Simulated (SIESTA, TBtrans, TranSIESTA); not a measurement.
# Green-function transport: Sn chain with one bond drawn out by 2.0 Å

Aim: the current through Sn chain with one bond drawn out by 2.0 Å as the bias grows, with the potential solved under bias. The current runs along the third cell vector; the first and last atoms are layers of the leads.

Main program and level: SIESTA 5.4.2, TranSIESTA 5.4.2 and TBtrans 5.4.2; LDA, numerical atomic orbitals (SZP), PseudoDojo norm-conserving files converted to PSML; Green functions with half-infinite leads, in the first sound run; inputs show where later runs differ.

**1. Starting point**

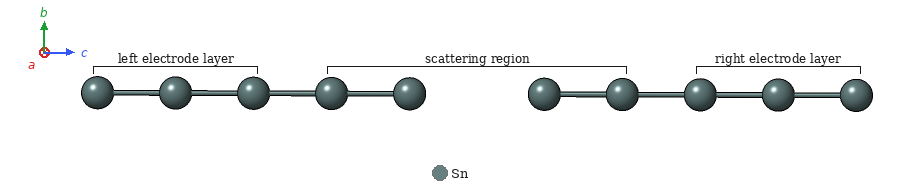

The cell as given, from the side, with the c axis across the page (tin teal).

The cell holds 10 atoms: 10 Sn. Its edges and angles: a = 9.000 Å, b = 9.000 Å, c = 29.500 Å, α = 90.0°, β = 90.0°, γ = 90.0°. Regions: left electrode layer, 3 atoms (3 Sn); scattering region, 4 atoms (4 Sn); right electrode layer, 3 atoms (3 Sn). Vacuum lies along a and b. The structure's axis is c.

As a file:

```xyz
10
Lattice="9.0000 0.0000 0.0000 0.0000 9.0000 0.0000 0.0000 0.0000 29.5000" Properties=species:S:1:pos:R:3
Sn    4.5000    4.5000    1.3750
Sn    4.5000    4.5000    4.1250
Sn    4.5000    4.5000    6.8750
Sn    4.5000    4.5000    9.6250
Sn    4.5000    4.5000   12.3750
Sn    4.5000    4.5000   17.1250
Sn    4.5000    4.5000   19.8750
Sn    4.5000    4.5000   22.6250
Sn    4.5000    4.5000   25.3750
Sn    4.5000    4.5000   28.1250
```

**2. Bulk run of the lead**

First the electrode alone: a periodic run of one principal layer, saved for the self-energies. Its Fermi level is the reference for all that follows.

ELEC.fdf

```
SystemLabel ELEC
NumberOfAtoms 3
NumberOfSpecies 1
%block ChemicalSpeciesLabel
  1 50 Sn
%endblock ChemicalSpeciesLabel
LatticeConstant 1.0 Ang
%block LatticeVectors
  9.000000 0.000000 0.000000
  0.000000 9.000000 0.000000
  0.000000 0.000000 8.250000
%endblock LatticeVectors
AtomicCoordinatesFormat Ang
%block AtomicCoordinatesAndAtomicSpecies
  4.500000 4.500000 1.375000 1
  4.500000 4.500000 4.125000 1
  4.500000 4.500000 6.875000 1
%endblock AtomicCoordinatesAndAtomicSpecies
XC.Functional LDA
XC.Authors PW92
PAO.BasisSize SZP
PAO.EnergyShift 0.01 Ry
PAO.SplitNorm 0.15
Mesh.Cutoff 250 Ry
ElectronicTemperature 300 K
Spin non-polarized
MaxSCFIterations 200
SCF.MustConverge true
SCF.DM.Tolerance 0.0001
SCF.H.Tolerance 0.001 eV
SCF.Mixer.Method Pulay
SCF.Mixer.Weight 0.1
SCF.Mixer.History 10
WriteMullikenPop 1
%block kgrid.MonkhorstPack
  1 0 0 0.0
  0 1 0 0.0
  0 0 38 0.0
%endblock kgrid.MonkhorstPack
Diag.ParallelOverK true
TS.HS.Save true
```

Started as:

```sh
$ OMP_NUM_THREADS=1 mpirun -n 2 siesta ELEC.fdf > main.lead.out
```

Output:

```text
[set-up: chosen lines alone; mixer, timer, moment and ruler lines and repeats of a warning are left out throughout]
                           *  WELCOME TO SIESTA  *
reinit: Reading from file ELEC.fdf
reinit: System Label: ELEC
Semicore shell(s) with 10 electrons included in the valence for Sn
%block PAO.Basis                 # Define Basis set
# WARNING: This information might be incomplete!
Sn                    4                    # Species label, number of l-shells
 n=5   0   1                         # n, l, Nzeta
   5.647
   1.000
 n=5   1   1                         # n, l, Nzeta
   7.370
   1.000
 n=4   2   1                         # n, l, Nzeta
   3.326
   1.000
 n=5   2   1                         # n, l, Nzeta
   7.370
   1.000
%endblock PAO.Basis
siesta: System type = chain
initatomlists: Number of atoms, orbitals, and projectors:      3    42    54
redata: Spin configuration                          = none
redata: Mesh Cutoff                                 =   250.0000 Ry
redata: Max. number of SCF Iter                     =      200
Total number of electrons:    42.000000
siesta: k-grid: Number of k-points = 20
Attempting to read DM from file... Failed...
InitMesh: MESH = 90 x 90 x 80 = 648000
InitMesh: Mesh cutoff (required, used) =   250.000   259.881 Ry
[...]
iscf     Eharris(eV)        E_KS(eV)     FreeEng(eV)     dDmax    Ef(eV) dHmax(eV)
   scf:    1    -6407.810331    -6405.267235    -6405.273710  0.427233 -3.780913  3.153421
   scf:    2    -6405.342471    -6405.305099    -6405.311792  0.006544 -3.863337  2.763207
   scf:    3    -6405.546930    -6405.439789    -6405.447017  0.060346 -4.476352  0.044836
   scf:    4    -6405.439847    -6405.439818    -6405.447030  0.000133 -4.474834  0.040313
   scf:    5    -6405.440579    -6405.440207    -6405.447134  0.001681 -4.461141  0.010080
   scf:    6    -6405.440175    -6405.440191    -6405.447136  0.000181 -4.463479  0.002362
   scf:    7    -6405.440216    -6405.440204    -6405.447133  0.000278 -4.460590  0.015863
   scf:    8    -6405.440151    -6405.440178    -6405.447136  0.000313 -4.464544  0.001535
mix: Pulay -- inversion failed, > SVD [rank/size] 3 / 7
   scf:    9    -6405.440183    -6405.440181    -6405.447136  0.000029 -4.464198  0.000078
SCF Convergence by DM+H criterion
max |DM_out - DM_in|         :     0.0000286449
max |H_out - H_in|      (eV) :     0.0000783416
SCF cycle converged after 9 iterations
[...]
siesta: E_KS(eV) =            -6405.4402
[...]
Max    0.000667    constrained
[...]
siesta: Final energy (eV):
siesta:  Band Struct. =    -867.093640
siesta:       Kinetic =    3821.319683
siesta:       Hartree =    4122.779401
siesta:         Edftu =       0.000000
siesta:       Eso     =       0.000000
siesta:    Ext. field =       0.000000
siesta:         Exch. =   -1626.774168
siesta:         Corr. =    -139.604368
siesta:     Bulk bias =       0.000000
siesta:   Exch.-corr. =   -1766.378536
siesta:  Ion-electron =  -11915.994851
siesta:       Ion-ion =    -667.165878
siesta:       Ekinion =       0.000000
siesta: D3 dispersion =       0.000000
siesta:         Total =   -6405.440181
siesta:         Fermi =      -4.464198
[...]
WARNING: BASIS_ENTHALPY and BASIS_HARRIS_ENTHALPY files are deprecated. They will be removed in future releases.
[...]
Mulliken Atomic Populations:
Atom #   charge [q] valence [e]  Species
     1    -0.000000   14.000000  Sn
     2     0.000000   14.000000  Sn
     3    -0.000000   14.000000  Sn
--------------------
 Total    -0.000000
[...]
Job completed
Job completed
```

The job ended after 3.1 s (2 MPI ranks of Arm Neoverse V1, shared host; peak memory 0.42 GiB).

This step gave:

```yaml
free_energy: -6405.4471 eV
fermi_energy: -4.464 eV
orbitals: 42
largest_coupling_past_the_next_principal_layer: 0 eV
```

SIESTA lists orbital radii in bohr. The longest on the lead's atoms, 7.37 bohr, is 3.90 Å, so two such orbitals overlap up to 7.80 Å; the nearest atoms of layers two apart are 11.00 Å apart. The projectors of the pseudopotentials let the Hamiltonian reach a little farther than the overlap.

A principal layer may touch only the next one. The stored Hamiltonian has no element past the next layer.

**3. Self-consistent junction, 0 V**

This step: LDA, numerical atomic orbitals (SZP), PseudoDojo norm-conserving files converted to PSML; open system by non-equilibrium Green functions (TranSIESTA 5.4.2).

The scattering region is made self-consistent with the leads attached; the density comes from a contour in the complex plane, and the charge is free to flow in or out.

DEV.fdf

```
SystemLabel DEV
NumberOfAtoms 10
NumberOfSpecies 1
%block ChemicalSpeciesLabel
  1 50 Sn
%endblock ChemicalSpeciesLabel
LatticeConstant 1.0 Ang
%block LatticeVectors
  9.000000 0.000000 0.000000
  0.000000 9.000000 0.000000
  0.000000 0.000000 29.500000
%endblock LatticeVectors
AtomicCoordinatesFormat Ang
%block AtomicCoordinatesAndAtomicSpecies
  4.500000 4.500000 1.375000 1
  4.500000 4.500000 4.125000 1
  4.500000 4.500000 6.875000 1
  4.500000 4.500000 9.625000 1
  4.500000 4.500000 12.375000 1
  4.500000 4.500000 17.125000 1
  4.500000 4.500000 19.875000 1
  4.500000 4.500000 22.625000 1
  4.500000 4.500000 25.375000 1
  4.500000 4.500000 28.125000 1
%endblock AtomicCoordinatesAndAtomicSpecies
XC.Functional LDA
XC.Authors PW92
PAO.BasisSize SZP
PAO.EnergyShift 0.01 Ry
PAO.SplitNorm 0.15
Mesh.Cutoff 250 Ry
ElectronicTemperature 300 K
Spin non-polarized
MaxSCFIterations 200
SCF.MustConverge true
SCF.DM.Tolerance 0.002
SCF.H.Tolerance 0.03 eV
TS.SCF.DM.Tolerance 0.0001
TS.SCF.H.Tolerance 2.205e-04 Ry
SCF.Mixer.Method Pulay
SCF.Mixer.Weight 0.1
SCF.Mixer.History 10
WriteMullikenPop 1
%block kgrid.MonkhorstPack
  1 0 0 0.0
  0 1 0 0.0
  0 0 6 0.0
%endblock kgrid.MonkhorstPack
%block TS.Elecs
  Left
  Right
%endblock TS.Elecs
%block TS.Elec.Left
  HS ELEC.TSHS
  chemical-potential Left
  semi-inf-direction -A3
  electrode-position 1
  bulk true
  Eta 0.0001 eV
  Out-of-core true
  tbt.Out-of-core false
%endblock TS.Elec.Left
%block TS.Elec.Right
  HS ELEC.TSHS
  chemical-potential Right
  semi-inf-direction +A3
  electrode-position end -1
  bulk true
  Eta 0.0001 eV
  Out-of-core true
  tbt.Out-of-core false
%endblock TS.Elec.Right
%block TS.ChemPots
  Left
  Right
%endblock TS.ChemPots
%block TS.ChemPot.Left
  mu V/2
  contour.eq
    begin
      C-Left
      T-Left
    end
%endblock TS.ChemPot.Left
%block TS.Contour.C-Left
  part circle
  from -50.0 eV + V/2 to -10 kT + V/2
  points 25
  method g-legendre
%endblock TS.Contour.C-Left
%block TS.Contour.T-Left
  part tail
  from prev to inf
  points 10
  method g-fermi
%endblock TS.Contour.T-Left
%block TS.ChemPot.Right
  mu -V/2
  contour.eq
    begin
      C-Right
      T-Right
    end
%endblock TS.ChemPot.Right
%block TS.Contour.C-Right
  part circle
  from -50.0 eV - V/2 to -10 kT - V/2
  points 25
  method g-legendre
%endblock TS.Contour.C-Right
%block TS.Contour.T-Right
  part tail
  from prev to inf
  points 10
  method g-fermi
%endblock TS.Contour.T-Right
TS.Elecs.Neglect.Principal true
TS.Contours.Eq.Pole 2.5 eV
%block TS.Contours.nEq
  neq
%endblock TS.Contours.nEq
%block TS.Contour.nEq.neq
  part line
  from -|V|/2 - 5 kT to |V|/2 + 5 kT
  delta 0.02 eV
  method mid-rule
%endblock TS.Contour.nEq.neq
SaveElectrostaticPotential true
DM.UseSaveDM true
SolutionMethod transiesta
TS.Voltage 0 eV
TS.SCF.dQ.Converge false
TS.Contours.nEq.Eta 0.005 eV
```

Started as:

```sh
$ OMP_NUM_THREADS=1 mpirun -n 2 siesta DEV.fdf > main.scf0.out
```

Output:

```text
[set-up: chosen lines alone; mixer, timer, moment and ruler lines and repeats of a warning are left out throughout]
                           *  WELCOME TO SIESTA  *
reinit: Reading from file DEV.fdf
reinit: System Label: DEV
Semicore shell(s) with 10 electrons included in the valence for Sn
# WARNING: This information might be incomplete!
siesta: System type = chain
initatomlists: Number of atoms, orbitals, and projectors:     10   140   180
redata: Spin configuration                          = none
redata: Mesh Cutoff                                 =   250.0000 Ry
redata: Max. number of SCF Iter                     =      200
Total number of electrons:   140.000000
siesta: k-grid: Number of k-points = 4
ts: Voltage                                         =    0.0000 Volts
ts: Electronic temperature                          =  300.000000 K
ts: Solution method                                 =    BTD
ts:           >> Electrodes <<
ts: >> Left
ts:   Semi-infinite direction for electrode         = negative wrt. E3
ts:   Chemical shift                                =    0.000000 eV
ts:   Electronic temperature                        =  300.000000 K
ts:   Bulk H, S in electrode region                 =    T
ts: >> Right
ts:   Semi-infinite direction for electrode         = positive wrt. E3
ts:   Chemical shift                                =    0.000000 eV
ts:   Electronic temperature                        =  300.000000 K
ts:   Bulk H, S in electrode region                 =    T
ts:            >> Residual contour <<
ts:    Number of poles                              =   16
ts:          >> Equilibrium contour <<
 Left principal cell is perfect!
 Right principal cell is perfect!
Attempting to read DM, EDM from TSDE file... Failed...
Attempting to read DM from file... Failed...
transiesta: Initialization run using siesta
InitMesh: MESH = 90 x 90 x 288 = 2332800
InitMesh: Mesh cutoff (required, used) =   250.000   263.416 Ry
[...]
iscf     Eharris(eV)        E_KS(eV)     FreeEng(eV)     dDmax    Ef(eV) dHmax(eV)
   scf:    1   -21353.360926   -21347.702221   -21347.715849  0.521023 -3.734553  9.125938
   scf:    2   -21337.845667   -21346.611523   -21346.641973  0.247209 -4.031480  7.603141
   scf:    3   -21347.529703   -21349.406501   -21349.441474  0.153561 -3.875384  5.207413
   scf:    4   -21349.471870   -21349.471221   -21349.520521  0.039332 -3.968658  5.429467
   scf:    5   -21350.290975   -21350.077149   -21350.139488  0.072959 -4.311279  1.618254
   scf:    6   -21350.172783   -21350.138761   -21350.207896  0.031512 -4.544559  0.344756
   scf:    7   -21350.146405   -21350.145826   -21350.214159  0.007407 -4.554609  0.089540
   scf:    8   -21350.127196   -21350.142133   -21350.206844  0.015464 -4.540493  0.513572
   scf:    9   -21350.152999   -21350.150526   -21350.215465  0.006911 -4.547822  0.087506
   scf:   10   -21350.148745   -21350.149749   -21350.214832  0.001548 -4.547858  0.165011
   scf:   11   -21350.148672   -21350.150176   -21350.215481  0.002724 -4.553179  0.069264
   scf:   12   -21350.150570   -21350.150459   -21350.215733  0.000808 -4.552082  0.012628
SCF Convergence by DM+H criterion
max |DM_out - DM_in|         :     0.0008081869
max |H_out - H_in|      (eV) :     0.0126281543
SCF cycle converged after 12 iterations
[...]
*  WELCOME TO TRANSIESTA  *
[...]
transiesta: Charge distribution, target =    140.00000
Total charge                  [Q]  :    140.00000
Device                        [D]  :     55.09714
Left                          [E1] :    41.15542
Left                 / device [C1] :     0.87631
Right                         [E2] :    41.15542
Right                / device [C2] :     0.87631
Other                         [O]  :      0.83938
Excess charge                [dQ]  :  1.42109E-13
ts-q:         D        E1        C1        E2        C2         dQ
ts-q:    54.781    41.155     0.894    41.155     0.894 -0.281E+00
[...]
iscf     Eharris(eV)        E_KS(eV)     FreeEng(eV)     dDmax    Ef(eV) dHmax(eV)
ts-scf:    1   -25359.691888   -25361.287995   -25361.287995  0.066674 -4.552082  2.030657
ts-q:    55.918    41.155     0.877    41.155     0.877  0.822E+00
ts-scf:    2   -25365.385351   -25365.281592   -25365.281592  0.162614 -4.552082  5.788647
ts-q:    55.116    41.155     0.888    41.155     0.888  0.424E-01
ts-scf:    3   -25359.374565   -25362.856161   -25362.856161  0.115473 -4.552082  0.265663
ts-q:    55.015    41.155     0.885    41.155     0.885 -0.653E-01
ts-scf:    4   -25361.732282   -25362.316921   -25362.316921  0.008961 -4.552082  0.297173
ts-q:    55.075    41.155     0.887    41.155     0.887 -0.122E-02
ts-scf:    5   -25362.976404   -25362.643064   -25362.643064  0.005541 -4.552082  0.034662
ts-q:    55.058    41.155     0.886    41.155     0.886 -0.198E-01
ts-scf:    6   -25362.445547   -25362.546549   -25362.546549  0.001572 -4.552082  0.069992
ts-q:    55.091    41.155     0.886    41.155     0.886  0.135E-01
ts-scf:    7   -25362.859712   -25362.701284   -25362.701284  0.002991 -4.552082  0.111339
ts-q:    55.081    41.155     0.886    41.155     0.886  0.368E-02
ts-scf:    8   -25362.606174   -25362.654630   -25362.654630  0.001020 -4.552082  0.054503
ts-q:    55.069    41.155     0.886    41.155     0.886 -0.871E-02
ts-scf:    9   -25362.534901   -25362.596073   -25362.596073  0.001198 -4.552082  0.015614
mix: Pulay -- inversion failed, > SVD [rank/size] 5 / 8
ts-q:    55.075    41.155     0.886    41.155     0.886 -0.273E-02
ts-scf:   10   -25362.654643   -25362.624832   -25362.624832  0.000695 -4.552082  0.021367
ts-q:    55.074    41.155     0.886    41.155     0.886 -0.366E-02
ts-scf:   11   -25362.616114   -25362.620560   -25362.620560  0.000090 -4.552082  0.016543
ts-q:    55.071    41.155     0.886    41.155     0.886 -0.675E-02
ts-scf:   12   -25362.591648   -25362.606405   -25362.606405  0.000300 -4.552082  0.000404
ts-q:    55.071    41.155     0.886    41.155     0.886 -0.682E-02
ts-scf:   13   -25362.605758   -25362.606088   -25362.606088  0.000008 -4.552082  0.000019
SCF Convergence by DM+H criterion
max |DM_out - DM_in|         :     0.0000082242
max |H_out - H_in|      (eV) :     0.0000193697
     Q(TS) - Q(dev)          :    -0.0068181149
SCF cycle converged after 13 iterations
[...]
siesta: E_KS(eV) =           -21350.2531
[...]
Max    0.491383    constrained
[...]
Max    0.266538    constrained
[...]
transiesta: Charge distribution, target =    140.00000
Total charge                  [Q]  :    139.99318
Device                        [D]  :     55.07087
Left                          [E1] :    41.15542
Left                 / device [C1] :     0.88604
Right                         [E2] :    41.15542
Right                / device [C2] :     0.88604
Other                         [O]  :      0.83938
Excess charge                [dQ]  : -6.81811E-03
[...]
siesta: Final energy (eV):
siesta:  Band Struct. =   -2891.117701
siesta:       Kinetic =   12739.274137
siesta:       Hartree =   13722.138778
siesta:         Edftu =       0.000000
siesta:       Eso     =       0.000000
siesta:    Ext. field =       0.000000
siesta:         Exch. =   -5421.772679
siesta:         Corr. =    -465.233263
siesta:     Bulk bias =       0.000000
siesta:   Exch.-corr. =   -5887.005942
siesta:  Ion-electron =  -39682.639371
siesta:       Ion-ion =   -2242.020722
siesta:       Ekinion =       0.000000
siesta: D3 dispersion =       0.000000
siesta:         Total =  -21350.253121
ts:         E-dN  =       0.000000
ts:     Band Stru =   -1158.492213
ts:       Kinetic =    5100.312696
ts:      Ion-elec =  -36056.030898
ts:         Total =  -25362.606088
siesta:         Fermi =      -4.552082
siesta: Atomic forces (eV/Ang):
siesta:      1    0.000000    0.000000    0.168695
siesta:      2   -0.000000    0.000000   -0.196491
siesta:      3   -0.000000   -0.000000    0.491383
siesta:      4    0.000000   -0.000000    0.266538
siesta:      5    0.000000    0.000000   -0.117234
siesta:      6   -0.000000   -0.000000    0.117234
siesta:      7   -0.000000   -0.000000   -0.266538
siesta:      8    0.000000   -0.000000   -0.491383
siesta:      9    0.000000   -0.000000    0.196491
siesta:     10   -0.000000   -0.000000   -0.168695
siesta: ----------------------------------------
siesta:    Tot   -0.000000   -0.000000   -0.000000
[...]
WARNING: BASIS_ENTHALPY and BASIS_HARRIS_ENTHALPY files are deprecated. They will be removed in future releases.
[...]
Mulliken Atomic Populations:
Atom #   charge [q] valence [e]  Species
     1     0.001253   13.998747  Sn
     2    -0.012366   14.012366  Sn
     3    -0.007023   14.007023  Sn
     4    -0.031177   14.031177  Sn
     5     0.052722   13.947278  Sn
     6     0.052722   13.947278  Sn
     7    -0.031177   14.031177  Sn
     8    -0.007023   14.007023  Sn
     9    -0.012366   14.012366  Sn
    10     0.001253   13.998747  Sn
--------------------
 Total     0.006818
[...]
dhscf: Vacuum level (max, mean) =    0.062258   -0.109483 eV
[...]
Job completed
Job completed
```

Wall time 17 s (2 MPI ranks); peak memory 0.64 GiB.

This step gave:

```
orbitals                         : 140
excess charge of the open region : -0.00682 e
```

The open region is not held to a fixed charge; it ends 0.0068 electron under neutrality, which is small.

(Part 1 of 3 ends here.)

[Logs are printed without paths, hosts, clocks, repeated set-up lines and the standing remarks that a program may print on its own settings, such as how far it seeks lower states.]

[Hosts, paths, dates, database ids (printed as entryN), source tags and the programs' standing remarks are cut or masked in the printed files.]

[The hand estimate by Mott's formula is printed only where it lies within 25 % of the full integral.]
